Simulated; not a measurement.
# Cooling As2Se3 (160 atoms) from the melt by DFT dynamics, part 3 of 4

What local order forms when As2Se3 (160 atoms) is quenched by DFT dynamics?

Kohn-Sham DFT, PBE+D3(BJ), PAW (set soft_2, large core), plane waves.

The cell: 64 As and 96 Se. Only the Γ point is sampled, in a cell whose shortest periodic width is 16 Å.

So far, density (g/cm³): step 5 (structure statistics late in the run) 4.60.

## 6. Quench from 1200 to 300 K

The set temperature is lowered linearly, to freeze the liquid.

Input file input.yaml:

```yaml
crystal:
  lattice:
    - [16.4652, 0.0, 0.0]
    - [0.0, 16.4652, 0.0]
    - [0.0, 0.0, 16.4652]
  atoms:
    - { symbol: As, position: [0.02501, 0.34071, 0.20418] }
    - { symbol: As, position: [0.28051, 0.09823, 0.16563] }
    - { symbol: As, position: [0.1167, 0.56095, 0.52292] }
    - { symbol: As, position: [0.10139, 0.07045, 0.14033] }
    - { symbol: As, position: [0.25294, 0.73853, 0.55431] }
    - { symbol: As, position: [0.22407, 0.18957, 0.66375] }
    - { symbol: As, position: [0.56667, 0.52786, 0.81003] }
    - { symbol: As, position: [0.80145, 0.68225, 0.79634] }
    - { symbol: As, position: [0.10448, 0.65129, 0.76644] }
    - { symbol: As, position: [0.95133, 0.29015, 0.54528] }
    - { symbol: As, position: [0.90201, 0.67315, 0.37762] }
    - { symbol: As, position: [0.93013, 0.69023, 0.19621] }
    - { symbol: As, position: [0.27339, 0.85862, 0.27738] }
    - { symbol: As, position: [0.00034, 0.70004, 0.90603] }
    - { symbol: As, position: [0.43438, 0.11865, 0.32158] }
    - { symbol: As, position: [0.79904, 0.07258, 0.72131] }
    - { symbol: As, position: [0.03514, 0.23406, 0.40112] }
    - { symbol: As, position: [0.9179, 0.25509, 0.30522] }
    - { symbol: As, position: [0.10042, 0.71385, 0.11934] }
    - { symbol: As, position: [0.21487, 0.35856, 0.44702] }
    - { symbol: As, position: [0.71128, 0.95597, 0.67416] }
    - { symbol: As, position: [0.74687, 0.64028, 0.43305] }
    - { symbol: As, position: [0.33027, 0.91888, 0.4538] }
    - { symbol: As, position: [0.40347, 0.07518, 0.527] }
    - { symbol: As, position: [0.42601, 0.53966, 0.73146] }
    - { symbol: As, position: [0.44539, 0.98702, 0.78432] }
    - { symbol: As, position: [0.49094, 0.4545, 0.5939] }
    - { symbol: As, position: [0.42143, 0.8162, 0.24238] }
    - { symbol: As, position: [0.45314, 0.68261, 0.71818] }
    - { symbol: As, position: [0.55748, 0.61739, 0.63893] }
    - { symbol: As, position: [0.00354, 0.07942, 0.45932] }
    - { symbol: As, position: [0.16621, 0.42942, 0.25929] }
    [... 122 atom lines left out ...]
    - { symbol: Se, position: [0.51573, 0.92273, 0.47337] }
    - { symbol: Se, position: [0.93708, 0.75265, 0.69581] }
    - { symbol: Se, position: [0.33201, 0.6124, 0.52973] }
    - { symbol: Se, position: [0.10286, 0.97571, 0.88348] }
    - { symbol: Se, position: [0.9587, 0.14119, 0.85029] }
    - { symbol: Se, position: [0.88616, 0.83953, 0.4587] }
kpoints:
  mp_grid: { grid: [1, 1, 1] }
hamiltonian:
  xc: pbe
  pseudopotentials: { kind: paw, core: large }
  dispersion: d3bj
scf:
  occupations: { method: fermi_dirac, width: 0.103 }
output:
  forces: true
md:
  timestep: 3
  n_steps: 620
  ensemble: nvt_langevin
  temperature: 1200
  initial_velocities: maxwell_boltzmann
  seed: 1791
  temperature_schedule: [{ n_steps: 620, end_temperature: 300.0 }]
```

Command:

```sh
$ dft run input.yaml --threads 32 --pin off --max-ram 92160MiB --backend cuda --events-out ev --progress --plain --runs-dir out --max-vram 78GiB
```

Numbers of over 12 decimals in the logs are rounded to 6 here.

The program printed:

```text
[...]
Crystal: 160 atoms, lattice volume = 4463.762 Å³
Basis set: ecut = 420 eV, 87391 PW (Γ), exchange–correlation on 240×240×240 points (8 copies of the dense FFT grid, shifted against one another)
Bands: 929, of which v1, the nominal top of the filled ones, is band 768 counted from 1 (767 counted from 0)
Symmetry: 1 space group operations
k-points: 1
[...]
SCF iter   1: F=—  HF=-558360.135422 eV  |F-HF|=—  |Δ(HF+E_count)|=         —  Δρ=3.68e-2  dr2=9.59e2  ethr=3.10e-3  ⟨swp⟩=8.0  Hψ=4218  notcnv=0
[...]
SCF iter   2: F=—  HF=-558315.400236 eV  |F-HF|=—  |Δ(HF+E_count)|=    4.47e1  Δρ=1.92e-2  dr2=4.85e1  ethr=3.10e-3  ⟨swp⟩=5.0  Hψ=1862  notcnv=0  defer=8
[...]
SCF iter  12: F=-558306.880229 eV  HF=-558306.880229 eV  |F-HF|=3.31e-8  |Δ(HF+E_count)|=   3.73e-8  Δρ=5.82e-7  dr2=4.35e-8  ethr=6.51e-12  ⟨swp⟩=5.0  Hψ=2950  notcnv=0
SCF 1 converged in 12 iterations: F = -558306.880229 eV  dr2 = 4.35e-8
[...]
md step     0: t =     0.00 fs  T =  1192.5 K (target 1200.0 K)  F+E_penalty+E_count = -558306.88022881 eV  E_kin = 24.662808 eV  (12 SCF iters)
[... from here on, the SCF cycles and remarks between the steps are left out ...]
md step    42: t =   126.00 fs  T =  1156.4 K (target 1139.8 K)  F+E_penalty+E_count = -558304.56724475 eV  E_kin = 23.916396 eV  (7 SCF iters)
md step    91: t =   273.00 fs  T =  1237.7 K (target 1068.6 K)  F+E_penalty+E_count = -558309.05993853 eV  E_kin = 25.597377 eV  (7 SCF iters)
md step   140: t =   420.00 fs  T =  1074.8 K (target 997.5 K)  F+E_penalty+E_count = -558310.55887961 eV  E_kin = 22.228759 eV  (8 SCF iters)
md step   189: t =   567.00 fs  T =   979.5 K (target 926.4 K)  F+E_penalty+E_count = -558311.49682997 eV  E_kin = 20.257511 eV  (6 SCF iters)
md step   238: t =   714.00 fs  T =   907.9 K (target 855.2 K)  F+E_penalty+E_count = -558311.81782443 eV  E_kin = 18.776103 eV  (6 SCF iters)
md step   287: t =   861.00 fs  T =   910.3 K (target 784.1 K)  F+E_penalty+E_count = -558314.02687170 eV  E_kin = 18.827239 eV  (7 SCF iters)
md step   336: t =  1008.00 fs  T =   836.7 K (target 713.0 K)  F+E_penalty+E_count = -558317.55988886 eV  E_kin = 17.305114 eV  (7 SCF iters)
md step   385: t =  1155.00 fs  T =   615.9 K (target 641.9 K)  F+E_penalty+E_count = -558320.29584695 eV  E_kin = 12.737817 eV  (7 SCF iters)
md step   434: t =  1302.00 fs  T =   690.0 K (target 570.7 K)  F+E_penalty+E_count = -558322.54546024 eV  E_kin = 14.269276 eV  (7 SCF iters)
md step   483: t =  1449.00 fs  T =   611.8 K (target 499.6 K)  F+E_penalty+E_count = -558326.07311113 eV  E_kin = 12.653704 eV  (6 SCF iters)
md step   497: t =  1491.00 fs  T =   556.9 K (target 479.3 K)  F+E_penalty+E_count = -558327.11114761 eV  E_kin = 11.517336 eV  (7 SCF iters)
md step   504: t =  1512.00 fs  T =   578.9 K (target 469.1 K)  F+E_penalty+E_count = -558327.68717475 eV  E_kin = 11.973481 eV  (7 SCF iters)
md step   511: t =  1533.00 fs  T =   557.6 K (target 459.0 K)  F+E_penalty+E_count = -558327.86160376 eV  E_kin = 11.532122 eV  (7 SCF iters)
md step   518: t =  1554.00 fs  T =   582.9 K (target 448.8 K)  F+E_penalty+E_count = -558329.33770139 eV  E_kin = 12.054405 eV  (7 SCF iters)
md step   525: t =  1575.00 fs  T =   541.9 K (target 438.6 K)  F+E_penalty+E_count = -558329.98202234 eV  E_kin = 11.206822 eV  (7 SCF iters)
md step   532: t =  1596.00 fs  T =   496.9 K (target 428.5 K)  F+E_penalty+E_count = -558329.95705669 eV  E_kin = 10.277224 eV  (7 SCF iters)
md step   539: t =  1617.00 fs  T =   523.4 K (target 418.3 K)  F+E_penalty+E_count = -558330.79151097 eV  E_kin = 10.824543 eV  (7 SCF iters)
md step   546: t =  1638.00 fs  T =   487.5 K (target 408.1 K)  F+E_penalty+E_count = -558331.29258927 eV  E_kin = 10.081737 eV  (7 SCF iters)
md step   553: t =  1659.00 fs  T =   479.4 K (target 398.0 K)  F+E_penalty+E_count = -558331.46413083 eV  E_kin = 9.915114 eV  (7 SCF iters)
md step   560: t =  1680.00 fs  T =   473.1 K (target 387.8 K)  F+E_penalty+E_count = -558331.65991007 eV  E_kin = 9.784703 eV  (10 SCF iters)
md step   567: t =  1701.00 fs  T =   390.6 K (target 377.7 K)  F+E_penalty+E_count = -558332.29918603 eV  E_kin = 8.079122 eV  (7 SCF iters)
md step   574: t =  1722.00 fs  T =   410.8 K (target 367.5 K)  F+E_penalty+E_count = -558333.16344940 eV  E_kin = 8.495343 eV  (7 SCF iters)
md step   581: t =  1743.00 fs  T =   405.1 K (target 357.3 K)  F+E_penalty+E_count = -558333.37711243 eV  E_kin = 8.378890 eV  (6 SCF iters)
md step   588: t =  1764.00 fs  T =   370.7 K (target 347.2 K)  F+E_penalty+E_count = -558333.58993675 eV  E_kin = 7.666517 eV  (6 SCF iters)
md step   595: t =  1785.00 fs  T =   355.1 K (target 337.0 K)  F+E_penalty+E_count = -558333.78791498 eV  E_kin = 7.344758 eV  (6 SCF iters)
md step   602: t =  1806.00 fs  T =   359.6 K (target 326.9 K)  F+E_penalty+E_count = -558334.49814194 eV  E_kin = 7.436620 eV  (7 SCF iters)
md step   609: t =  1827.00 fs  T =   369.2 K (target 316.7 K)  F+E_penalty+E_count = -558334.70175792 eV  E_kin = 7.635894 eV  (7 SCF iters)
md step   616: t =  1848.00 fs  T =   318.1 K (target 306.5 K)  F+E_penalty+E_count = -558334.25349235 eV  E_kin = 6.579563 eV  (7 SCF iters)
md step   619: t =  1857.00 fs  T =   299.3 K (target 302.2 K)  F+E_penalty+E_count = -558334.21528693 eV  E_kin = 6.189333 eV  (7 SCF iters)
md step   620: t =  1860.00 fs  T =   298.1 K (target 300.7 K)  F+E_penalty+E_count = -558334.22430286 eV  E_kin = 6.164849 eV  (10 SCF iters)
SCF converged after 10 iterations
Free energy (F): -558334.224303 eV
[...]
Internal energy: -558332.984906 eV  (E = F + TS)
E sigma→0 (E₀):  -558333.604604 eV
Entropy (-TS):   -1.239397 eV (-7.746 meV/atom)
Fermi energy:    5.620681 eV
[...]
--- Forces (eV/Å), atoms counted from 1 ---
[... 160 lines of forces left out ...]
  max |Σ_I F_I| component: 4.09e-5 eV/Å
--- MD trajectory: 620 steps, t = 0.0 → 1860.0 fs ---
[...]
```

Elapsed: 19 min, on 1 × NVIDIA GB200 with 32 threads of Arm Neoverse V2, shared host; peak memory 1.8 GiB.

That memory is the host's.

The trajectory, sampled:

```csv
time (fs),T (K),potential (meV/atom)
0.0,1192,0.0
126.0,1156,14.5
252.0,1189,-12.6
378.0,1060,-11.7
504.0,1033,-30.6
630.0,952,-34.5
756.0,782,-25.0
882.0,910,-42.3
987.0,873,-68.5
1113.0,746,-86.8
1239.0,643,-96.4
1365.0,686,-105.0
1491.0,557,-126.4
1617.0,523,-149.4
1743.0,405,-165.6
1860.0,298,-170.9
```

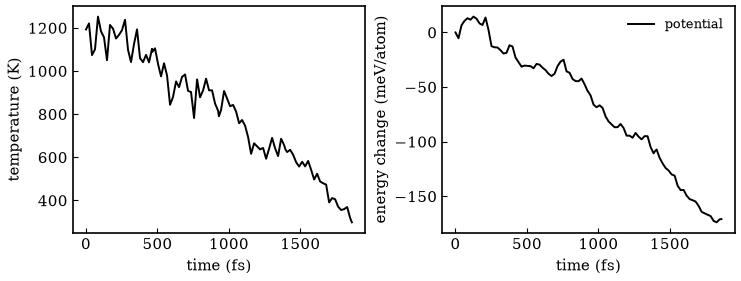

Temperature and energies against time.

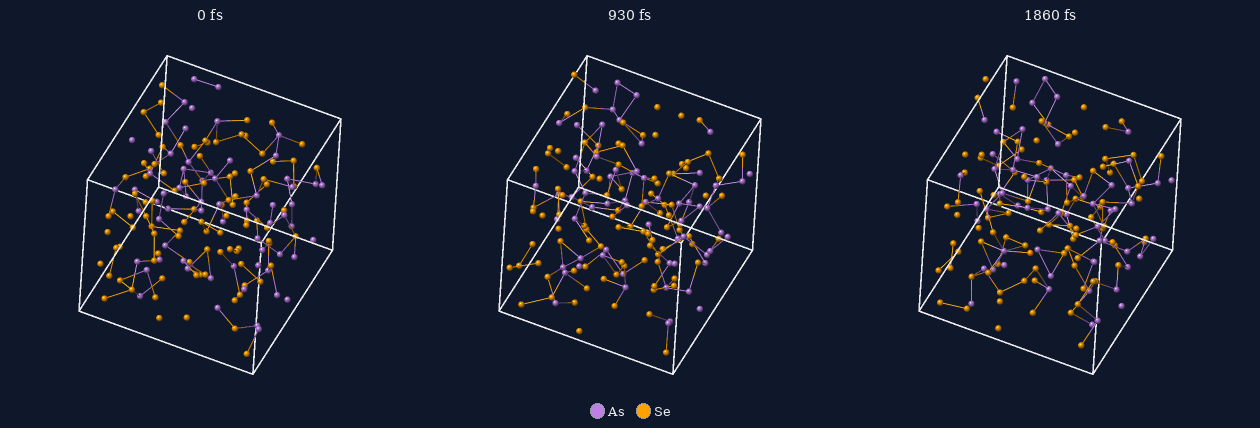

3 frames of the run. Bonds to atoms that aren't drawn are left out.

Mean square displacement at the end: As 1.8 Å², Se 2.0 Å².

Potential energy along the quench, in blocks of steps:

```csv
from (ps),to (ps),mean T (K),"potential energy (meV/atom, from the first step)"
0.00,0.13,1169,7.3
0.15,0.27,1172,2.5
0.29,0.42,1090,-16.6
0.44,0.55,1054,-30.7
0.57,0.69,934,-34.4
0.71,0.84,901,-34.6
0.86,0.97,857,-52.4
0.99,1.11,806,-76.3
1.13,1.26,642,-90.8
1.28,1.39,653,-99.8
1.40,1.49,607,-116.9
1.51,1.62,547,-139.9
1.64,1.74,441,-158.3
1.76,1.86,345,-170.6
```

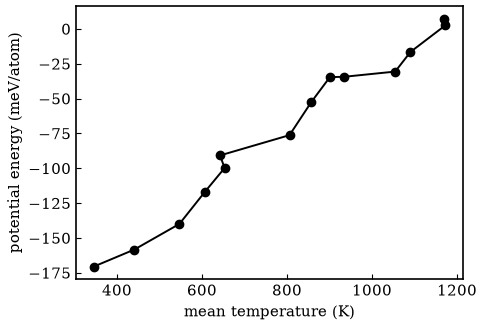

Potential energy against temperature along the quench.

The set temperature runs from 1200 K to 300 K at 484 K/ps. The potential energy falls by 178 meV/atom from the first block (1169 K) to the last (345 K); harmonic vibrations alone would give 106 meV/atom, and the rest comes from structural change and anharmonicity.

(Continued in part 4 of 4.)

[Logs are printed without paths, hosts, clocks, repeated set-up lines and the standing remarks that a program may print on its own settings, such as how far it seeks lower states.]

[Hosts, paths, dates, database ids (printed as entryN), source tags and the programs' standing remarks are cut or masked in the printed files.]
